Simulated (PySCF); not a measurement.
**C4H9BO: a tour of settings**

Which settings matter for C4H9BO (`C=C(C)BOC`), and how do bad ones show?

The runs use PySCF 2.14.0, with density-fitted response routines of our own; the level of theory stands in each step. All values are computed, except where a source is named. Atoms are numbered from 0 throughout.

### 1 The molecule as given

15 atoms, charge 0, multiplicity 1; geometry from: GFN2-xTB.

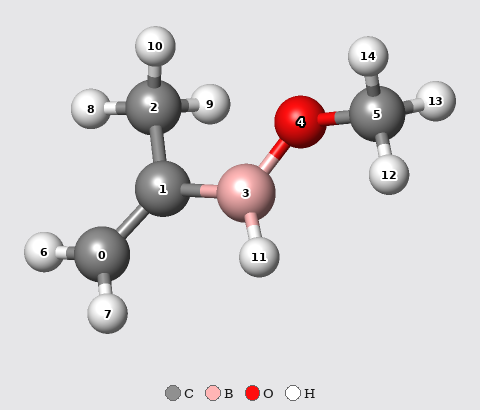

As it starts; carbon grey, boron pink, oxygen red, hydrogen white, atoms numbered.

### 2 Nuclear shieldings: PBE0/pcSseg-1

What the job is given:

```
{"job": {"kind": "nmr", "xc": "PBE0", "basis": "pcSseg-1"}, "charge": 0, "multiplicity": 1}
C     -1.893774    -1.449781    -0.208811
C     -1.067781    -0.408300    -0.291692
C     -1.612114     0.973115    -0.526660
B      0.486928    -0.574748    -0.144982
O      1.222395     0.535035    -0.169105
C      2.616801     0.577694    -0.040768
H     -2.965483    -1.348148    -0.299614
H     -1.527210    -2.449368    -0.044348
H     -2.700491     0.982005    -0.534166
H     -1.248191     1.351942    -1.480769
H     -1.252315     1.648648     0.247091
H      0.980536    -1.643445    -0.011879
H      3.049109    -0.423450     0.047135
H      3.036157     1.077101    -0.918235
H      2.871019     1.159690     0.849238
```

With the program's defaults for keys left out, this is: GIAO PBE0/pcSseg-1 NMR shielding, non-relativistic, gas phase.

Launch:

```
$ OMP_NUM_THREADS=1 python probes_run.py task.json out
```

The driver reads the jobs from task.json and runs them one after another.

The program printed:

```text
coarse grid: 12096 points
cycle   1  E = -257.4708576634  dE =  5.758e-01  |g| = 5.915e-01  |ddm| = 3.221e+00
cycle   2  E = -257.3916797640  dE =  7.918e-02  |g| = 8.851e-01  |ddm| = 1.219e+00
cycle   3  E = -257.5413981541  dE = -1.497e-01  |g| = 1.201e-01  |ddm| = 8.107e-01
cycle   4  E = -257.5443601424  dE = -2.962e-03  |g| = 3.261e-02  |ddm| = 1.108e-01
cycle   5  E = -257.5446101466  dE = -2.500e-04  |g| = 1.059e-02  |ddm| = 3.199e-02
cycle   6  E = -257.5446359359  dE = -2.579e-05  |g| = 4.518e-03  |ddm| = 1.221e-02
cycle   7  E = -257.5446410485  dE = -5.113e-06  |g| = 7.584e-04  |ddm| = 3.878e-03
final grid: 115600 points
cycle   8  E = -257.5896401900  dE = -3.416e-05  |g| = 1.091e-02  |ddm| = 2.485e-02
cycle   9  E = -257.5896185139  dE =  2.168e-05  |g| = 1.555e-02  |ddm| = 1.705e-02
cycle  10  E = -257.5896652571  dE = -4.674e-05  |g| = 1.829e-03  |ddm| = 1.020e-02
cycle  11  E = -257.5896659691  dE = -7.119e-07  |g| = 1.783e-04  |ddm| = 1.555e-03
cycle  12  E = -257.5896659749  dE = -5.775e-09  |g| = 8.082e-05  |ddm| = 1.952e-04
cycle  13  E = -257.5896659762  dE = -1.308e-09  |g| = 3.598e-05  |ddm| = 7.738e-05
cycle  14  E = -257.5896659765  dE = -3.205e-10  |g| = 7.642e-06  |ddm| = 3.619e-05
converged SCF energy = -257.5896659765

GIAO shielding tensors (ppm)
atom      isotropic    diamagn.    paramagn.     s11        s22        s33       span
  0 C       43.528     253.805    -210.277    -75.160     59.074    146.670    221.829
  1 C       29.151     261.228    -232.077    -87.307     -2.217    176.977    264.284
  2 C      161.927     247.612     -85.685    148.949    153.548    183.284     34.335
  3 B       58.756     196.523    -137.767     42.869     47.421     85.979     43.111
  4 O      155.651     398.659    -243.008    -63.749    172.636    358.066    421.815
  5 C      124.179     241.670    -117.490     89.712    100.481    182.345     92.633
  6 H       25.398      30.948      -5.550     21.891     25.259     29.042      7.150
  7 H       25.754      31.967      -6.213     22.402     25.277     29.584      7.182
  8 H       30.100      30.544      -0.444     26.446     29.130     34.725      8.279
  9 H       29.719      30.354      -0.635     25.998     28.579     34.580      8.582
 10 H       29.554      31.181      -1.627     25.352     29.250     34.061      8.710
 11 H       26.620      32.984      -6.364     25.699     26.247     27.914      2.215
 12 H       27.535      28.085      -0.550     24.817     26.059     31.729      6.912
 13 H       27.337      27.442      -0.104     23.730     25.482     32.799      9.069
 14 H       27.341      27.871      -0.530     23.754     25.419     32.850      9.095
```

Run time: 25 s. Hardware: 1 thread of Arm Neoverse N1, shared host; peak memory 0.71 GiB.

Shifts follow as δ = σ(reference) − σ, with reference shieldings (ppm) from runs at the same level and on the same kind of geometry: 1H TMS 31.72, 13C TMS 186.9, 17O H2O 336.1, 11B BF3·OEt2 100.1. The references are single molecules in the gas phase, so shifts against H2O, NH3, PH3, H3PO4 or CFCl3 are not on the usual liquid scales and can be off by tens of ppm. Atoms listed in one row are averaged.

```csv
atoms,environment,σ (ppm),δ (ppm),δ scaled to CDCl3
C1,fully substituted alkene carbon,29.2,157.8,152.1
C0,terminal =CH2 carbon,43.5,143.4,138.0
C5,methyl carbon bonded to O,124.2,62.7,59.3
C2,allylic methyl carbon,161.9,25.0,22.5
H6,hydrogen on a terminal =CH2 carbon,25.40,6.32,6.06
H7,hydrogen on a terminal =CH2 carbon,25.75,5.96,5.73
H11,"hydrogen on a boron bonded to C, O",26.62,5.10,–
"H12, H13, H14",hydrogen on a methyl carbon bonded to O,27.40,4.31,4.17
"H8, H9, H10",hydrogen on an allylic methyl carbon,29.79,1.93,1.92
B3,"boron bonded to C, O, H",58.8,41.3,–
O4,"oxygen bonded to C, B",155.7,180.4,–
```

The scaled column applies a straight-line fit of computed shieldings to shifts measured in CDCl3 (root-mean-square error 0.16 ppm for H, 1.9 ppm for C).

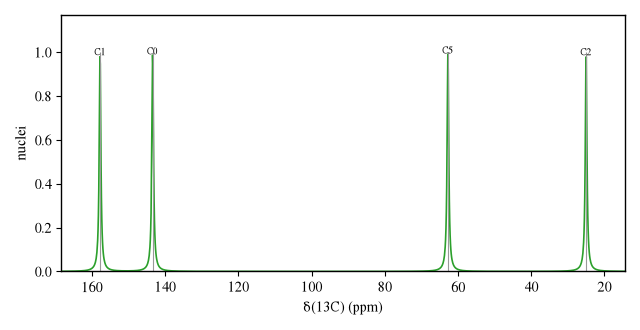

13C lines at the computed shifts, without couplings. Lines are broadened to a width of 0.53 ppm (Lorentzian).

Charges from the same density, by scheme (e):

```csv
atoms,Mulliken,IAO,Hirshfeld,ESP fit
C0,-0.10,-0.28,-0.09,-0.52
C1,-0.51,-0.11,-0.07,0.08
C2,-0.18,-0.42,-0.12,-0.39
B3,0.47,0.22,0.17,0.40
O4,-0.47,-0.35,-0.14,-0.26
C5,-0.01,-0.20,-0.02,-0.21
```

ESP fit charges:

C0 -0.52; C1 0.08; C2 -0.39; B3 0.40; O4 -0.26; C5 -0.21; H6 0.21; H7 0.17; H8 0.13; H9 0.10; H10 0.10; H11 -0.16; H12 0.11; H13 0.12; H14 0.12

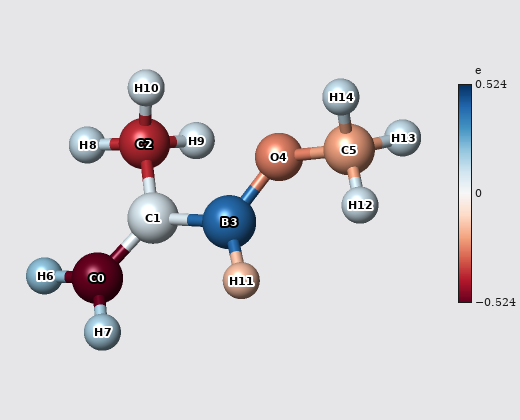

ESP fit charges, as colours on the atoms.

Mayer bond orders: C0–C1 1.95, C1–C2 1.05, C1–B3 0.94, B3–O4 1.27, O4–C5 0.89.

### 3 Ultraviolet spectrum: PBE0/def2-SVPD

Settings changed since step 2:

```diff
@@ -1,2 +1,2 @@
-{"job": {"kind": "nmr", "xc": "PBE0", "basis": "pcSseg-1"}, "charge": 0, "multiplicity": 1}
+{"job": {"kind": "uv", "xc": "PBE0", "basis": "def2-SVPD", "nstates": 6, "ntriplets": 2}, "charge": 0, "multiplicity": 1}
 C     -1.893774    -1.449781    -0.208811
```

With the program's defaults for keys left out, this is: TDDFT PBE0/def2-SVPD, vertical, gas phase, core orbitals frozen in the response.

The program printed:

```text
coarse grid: 12096 points
cycle   1  E = -257.3302298232  dE =  5.241e-01  |g| = 5.628e-01  |ddm| = 6.262e+00
cycle   2  E = -257.2497111509  dE =  8.052e-02  |g| = 8.592e-01  |ddm| = 1.711e+00
cycle   3  E = -257.3975829111  dE = -1.479e-01  |g| = 1.124e-01  |ddm| = 9.205e-01
cycle   4  E = -257.4002533532  dE = -2.670e-03  |g| = 3.351e-02  |ddm| = 1.887e-01
cycle   5  E = -257.4005316804  dE = -2.783e-04  |g| = 1.036e-02  |ddm| = 6.304e-02
cycle   6  E = -257.4005574232  dE = -2.574e-05  |g| = 4.246e-03  |ddm| = 2.565e-02
cycle   7  E = -257.4005620286  dE = -4.605e-06  |g| = 7.036e-04  |ddm| = 7.558e-03
final grid: 115600 points
cycle   8  E = -257.4449748696  dE = -3.794e-05  |g| = 1.009e-02  |ddm| = 1.484e-01
cycle   9  E = -257.4449557166  dE =  1.915e-05  |g| = 1.428e-02  |ddm| = 3.018e-02
cycle  10  E = -257.4449977219  dE = -4.201e-05  |g| = 1.737e-03  |ddm| = 1.551e-02
cycle  11  E = -257.4449983974  dE = -6.755e-07  |g| = 1.895e-04  |ddm| = 2.191e-03
cycle  12  E = -257.4449984039  dE = -6.495e-09  |g| = 8.270e-05  |ddm| = 5.606e-04
cycle  13  E = -257.4449984053  dE = -1.423e-09  |g| = 3.708e-05  |ddm| = 1.824e-04
cycle  14  E = -257.4449984057  dE = -3.443e-10  |g| = 8.226e-06  |ddm| = 6.938e-05
converged SCF energy = -257.4449984057

Static polarisability (au): isotropic 69.955, principal 50.384 67.794 91.688

Singlet excitations
state   eV       nm        f      main configurations
  1   5.7230    216.6   0.00231   H-1->L 0.98
  2   6.0379    205.3   0.31715   H->L 0.94
  3   7.0110    176.8   0.01362   H->L+1 0.91
  4   7.1561    173.3   0.00088   H-3->L 0.94
  5   7.5729    163.7   0.01313   H-4->L 0.83, H-2->L 0.12
  6   7.6071    163.0   0.10516   H-2->L 0.84, H-4->L 0.12

Triplet excitations (Tamm-Dancoff, eV): 3.8030 5.2184
```

Run time: 40 s. Hardware: 1 thread of Arm Neoverse N1, shared host; peak memory 0.78 GiB.

Frontier orbitals and where they lie:

```csv
orbital,eV,atoms
HOMO−3,-9.55,"O4 34 %, C5 14 %, B3 10 %"
HOMO−2,-9.35,"O4 46 %, C5 19 %, B3 10 %"
HOMO−1,-8.25,"B3 23 %, C1 20 %, O4 19 %"
HOMO,-7.40,"C0 36 %, C1 33 %, C2 8 %"
LUMO,-0.83,"C0 26 %, B3 24 %, C1 20 %"
LUMO+1,0.61,"B3 38 %, C5 16 %, O4 6 %"
LUMO+2,1.23,"C5 18 %, C0 14 %, C2 9 %"
```

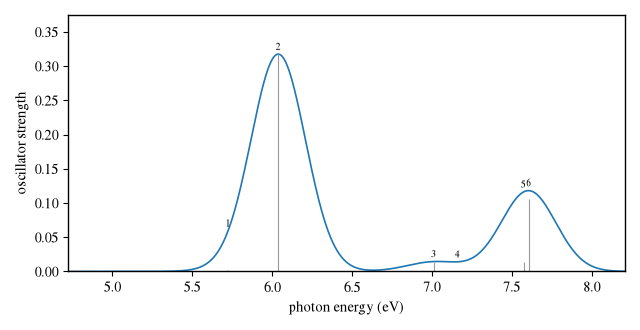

Absorption spectrum from the 6 singlet states computed; above the last one it falls off for lack of states. Lines are broadened to a width of 0.40 eV (Gaussian).

Further results of this job:

```csv
property,computed
dipole moment (D),1.22
polarisability (Å³),10.37
HOMO–LUMO gap (eV),6.57
−ε(HOMO) (eV),7.40
```

### 4 Indirect couplings: B3LYP/IGLO-II

Settings changed since step 3:

```diff
@@ -1,2 +1,2 @@
-{"job": {"kind": "uv", "xc": "PBE0", "basis": "def2-SVPD", "nstates": 6, "ntriplets": 2}, "charge": 0, "multiplicity": 1}
+{"job": {"kind": "j", "xc": "B3LYP", "basis": "IGLO-II", "scf": {"aux": "def2-qzvpp-jkfit"}}, "charge": 0, "multiplicity": 1}
 C     -1.893774    -1.449781    -0.208811
```

Level: B3LYP/IGLO-II indirect spin-spin coupling, non-relativistic, gas phase.

The program printed:

```text
final grid: 115600 points
cycle   1  E = -257.9226772947  dE =  5.426e-01  |g| = 6.999e-01  |ddm| = 2.813e+00
cycle   2  E = -257.7608245735  dE =  1.619e-01  |g| = 1.160e+00  |ddm| = 1.349e+00
cycle   3  E = -258.0147724851  dE = -2.539e-01  |g| = 1.654e-01  |ddm| = 9.587e-01
cycle   4  E = -258.0201718082  dE = -5.399e-03  |g| = 5.143e-02  |ddm| = 1.377e-01
cycle   5  E = -258.0207734644  dE = -6.017e-04  |g| = 1.622e-02  |ddm| = 4.233e-02
cycle   6  E = -258.0208309862  dE = -5.752e-05  |g| = 7.206e-03  |ddm| = 1.582e-02
cycle   7  E = -258.0208440783  dE = -1.309e-05  |g| = 1.186e-03  |ddm| = 5.216e-03
cycle   8  E = -258.0208444136  dE = -3.352e-07  |g| = 1.469e-04  |ddm| = 1.080e-03
cycle   9  E = -258.0208444183  dE = -4.719e-09  |g| = 5.427e-05  |ddm| = 1.470e-04
cycle  10  E = -258.0208444189  dE = -6.070e-10  |g| = 1.562e-05  |ddm| = 4.257e-05
converged SCF energy = -258.0208444189

Indirect spin-spin couplings (Hz)
  i      j    bonds     total        FC       PSO       DSO        SD
  0 C    1 C    1     66.878    76.422    -9.707     0.163         -
  0 C    2 C    2      0.899     1.287    -0.342    -0.046         -
  0 C    3 B    2      7.878     7.548     0.032    -0.014     0.312
  0 C    4 O    3     -3.896    -3.708    -0.225     0.036         -
  0 C    5 C    4      0.196     0.171     0.090    -0.064         -
  0 C    6 H    1    150.354   149.724     0.008     0.622         -
  0 C    7 H    1    151.165   150.506     0.047     0.612         -
  0 C    8 H    3      8.470     8.861    -0.409     0.018         -
  0 C    9 H    3      5.792     5.976     0.197    -0.381         -
  0 C   10 H    3      6.827     6.989     0.254    -0.416         -
  0 C   11 H    3      1.538     1.672    -0.125    -0.009         -
  0 C   13 H    5      0.161     0.194     0.199    -0.233         -
  0 C   14 H    5      0.197     0.231     0.188    -0.222         -
  1 C    2 C    1     34.670    35.764    -1.298     0.204         -
  1 C    3 B    1     74.671    75.532    -1.528     0.309     0.358
  1 C    4 O    2    -12.384   -12.408     0.046    -0.022         -
  1 C    5 C    3      6.071     6.083     0.058    -0.069         -
  1 C    6 H    2     -2.857    -0.923    -1.457    -0.477         -
  1 C    7 H    2      1.510     3.448    -1.486    -0.452         -
  1 C    8 H    2     -4.110    -3.754    -0.188    -0.168         -
  1 C    9 H    2     -6.200    -6.163     0.035    -0.072         -
  1 C   10 H    2     -5.964    -5.889    -0.005    -0.071         -
  1 C   11 H    2     13.901    14.237    -0.311    -0.025         -
  1 C   12 H    4     -0.342    -0.315     0.150    -0.177         -
  1 C   13 H    4     -0.553    -0.511     0.177    -0.219         -
  1 C   14 H    4     -0.589    -0.548     0.172    -0.213         -
  2 C    3 B    2      2.265     2.282     0.024    -0.000    -0.042
  2 C    4 O    3     -0.967    -0.972     0.028    -0.023         -
  2 C    5 C    4     -0.310    -0.307     0.053    -0.057         -
  2 C    6 H    3      9.260     9.431    -0.151    -0.020         -
  2 C    7 H    3     12.728    12.852     0.387    -0.511         -
  2 C    8 H    1    123.985   122.347     0.948     0.691         -
  2 C    9 H    1    122.213   120.497     1.011     0.705         -
  2 C   10 H    1    123.474   121.802     0.962     0.711         -
  2 C   11 H    3      2.229     2.260     0.307    -0.338         -
  3 B    4 O    1     -9.655   -16.172     6.948    -0.126    -0.306
  3 B    5 C    2     -0.143     0.155    -0.185    -0.134     0.022
  3 B    6 H    3     11.728    11.810     0.448    -0.515    -0.014
  3 B    7 H    3      7.425     7.483    -0.211     0.159    -0.005
  3 B    8 H    3      5.269     5.256     0.502    -0.497     0.008
  3 B    9 H    3      1.297     1.401    -0.054    -0.022    -0.029
  3 B   10 H    3      1.590     1.720    -0.112     0.010    -0.027
  3 B   11 H    1    130.587   130.531    -1.536     1.120     0.472
  3 B   12 H    3      4.978     5.287    -0.299     0.027    -0.036
  3 B   13 H    3      3.105     3.239     0.521    -0.656     0.001
  3 B   14 H    3      2.607     2.752     0.486    -0.629    -0.001
  4 O    5 C    1     20.047    21.111    -0.960    -0.103         -
  4 O    6 H    4     -2.169    -2.227    -0.102     0.159         -
  4 O    7 H    4     -0.371    -0.334    -0.152     0.115         -
  4 O    8 H    4     -0.606    -0.620    -0.135     0.149         -
  4 O   10 H    4     -0.305    -0.370     0.234    -0.169         -
  4 O   11 H    2      0.575    -0.545     0.974     0.146         -
  4 O   12 H    2     -0.876    -0.435    -0.620     0.179         -
  4 O   13 H    2     -6.010    -5.492    -0.638     0.120         -
  4 O   14 H    2     -5.643    -5.114    -0.650     0.121         -
  5 C    6 H    5      0.557     0.575     0.246    -0.264         -
  5 C    7 H    5      0.152     0.159     0.163    -0.170         -
  5 C   11 H    3      8.726     8.798    -0.015    -0.057         -
  5 C   12 H    1    133.149   132.350     0.057     0.743         -
  5 C   13 H    1    138.525   137.717     0.091     0.716         -
  5 C   14 H    1    138.097   137.285     0.095     0.717         -
  6 H    7 H    2      0.386     0.379     3.391    -3.384         -
  6 H    8 H    4     -0.341    -0.401    -1.517     1.577         -
  6 H    9 H    4     -2.865    -2.681     0.931    -1.115         -
  6 H   10 H    4     -2.407    -2.222     1.095    -1.279         -
  6 H   11 H    4     -0.213    -0.078     1.284    -1.418         -
  6 H   13 H    6     -0.313    -0.215     0.792    -0.891         -
  6 H   14 H    6     -0.312    -0.215     0.774    -0.872         -
  7 H    8 H    4     -0.233    -0.002     1.491    -1.722         -
  7 H    9 H    4     -2.715    -2.520     1.519    -1.715         -
  7 H   10 H    4     -1.998    -1.806     1.551    -1.743         -
  7 H   13 H    6     -0.265    -0.177     0.662    -0.750         -
  7 H   14 H    6     -0.269    -0.183     0.610    -0.695         -
  8 H    9 H    2    -12.010   -11.982     2.528    -2.556         -
  8 H   10 H    2    -11.240   -11.205     2.533    -2.568         -
  8 H   11 H    4      0.710     0.824     1.344    -1.458         -
  9 H   10 H    2    -17.531   -17.551     2.334    -2.314         -
  9 H   11 H    4     -0.185    -0.064     1.026    -1.148         -
  9 H   14 H    6     -0.214    -0.143     0.590    -0.661         -
 10 H   13 H    6     -0.182    -0.123     0.426    -0.485         -
 11 H   12 H    4     -0.203    -0.291    -1.383     1.472         -
 11 H   13 H    4     -0.640    -0.469     1.105    -1.276         -
 11 H   14 H    4     -0.673    -0.505     1.026    -1.194         -
 12 H   13 H    2    -10.410   -10.229     2.438    -2.619         -
 12 H   14 H    2    -10.507   -10.329     2.432    -2.610         -
 13 H   14 H    2    -12.125   -11.952     2.456    -2.628         -
```

Wall time 41 s (1 thread of Arm Neoverse N1, shared host); peak memory 0.78 GiB.

Couplings of 1 Hz or more over one to four bonds, nine at most for each number, with means over like pairs (isotopes 11B, 13C, 1H, 17O):

```csv
pair,bonds,J (Hz),Fermi contact (Hz),dihedral (°)
C0–H7,1,151.2,150.5,–
C0–H6,1,150.4,149.7,–
C5–H12,1,136.6,135.8,–
B3–H11,1,130.6,130.5,–
C2–H8,1,123.2,121.5,–
C1–B3,1,74.7,75.5,–
C0–C1,1,66.9,76.4,–
C1–C2,1,34.7,35.8,–
O4–C5,1,20.0,21.1,–
C1–H11,2,13.9,14.2,–
H8–H9,2,-13.6,-13.6,–
C1–O4,2,-12.4,-12.4,–
H12–H13,2,-11.0,-10.8,–
C0–B3,2,7.9,7.5,–
C1–H8,2,-5.4,-5.3,–
O4–H12,2,-4.2,-3.7,–
C1–H6,2,-2.9,-0.9,–
C2–B3,2,2.3,2.3,–
C2–H7,3,12.7,12.9,180
B3–H6,3,11.7,11.8,179
C2–H6,3,9.3,9.4,0
C5–H11,3,8.7,8.8,0
B3–H7,3,7.4,7.5,0
C0–H8,3,7.0,7.3,–
C1–C5,3,6.1,6.1,179
C0–O4,3,-3.9,-3.7,-176
B3–H12,3,3.6,3.8,–
O4–H6,4,-2.2,-2.2,–
H6–H8,4,-1.9,-1.8,–
H7–H8,4,-1.6,-1.4,–
```

Means hide unlike values in this fixed geometry: O4–H12 from -6.0 to -0.9 Hz. They hold only if the pairs exchange fast.

The spin-dipole term was solved for some atoms only; pairs without it lack that part.

The response was solved for the nuclei of B, C, H alone, so couplings that need other nuclei can be missing.

Quadrupole couplings from the field gradients of the same density:

```csv
atom,isotope,eQq/h (MHz),η
O4,17O,-8.907,0.33
B3,11B,3.953,0.37
```

Joined with the shifts from before (PBE0/pcSseg-1, scaled to CDCl3 for protons on carbon, raw for the others), the couplings predict the line list below for 400 MHz. Couplings to quadrupolar nuclei are left out.

1H NMR δ 6.06 (q, J = 1.9 Hz, 1H), 5.73 (q, J = 1.6 Hz, 1H), 5.10 (br, 1H), 4.17 (s, 3H), 1.92 (t, J = 1.8 Hz, 3H).

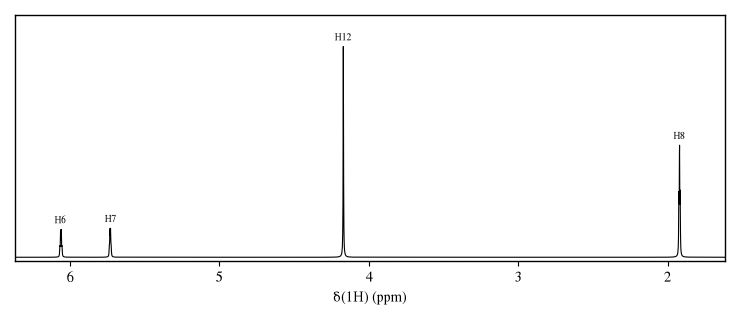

Simulated proton spectrum at 400 MHz, by exact diagonalisation of each spin system; lines 1.2 Hz wide, exchangeable protons uncoupled, protons on B, Al or Ga left out.

(Continued in part 2 of 2.)
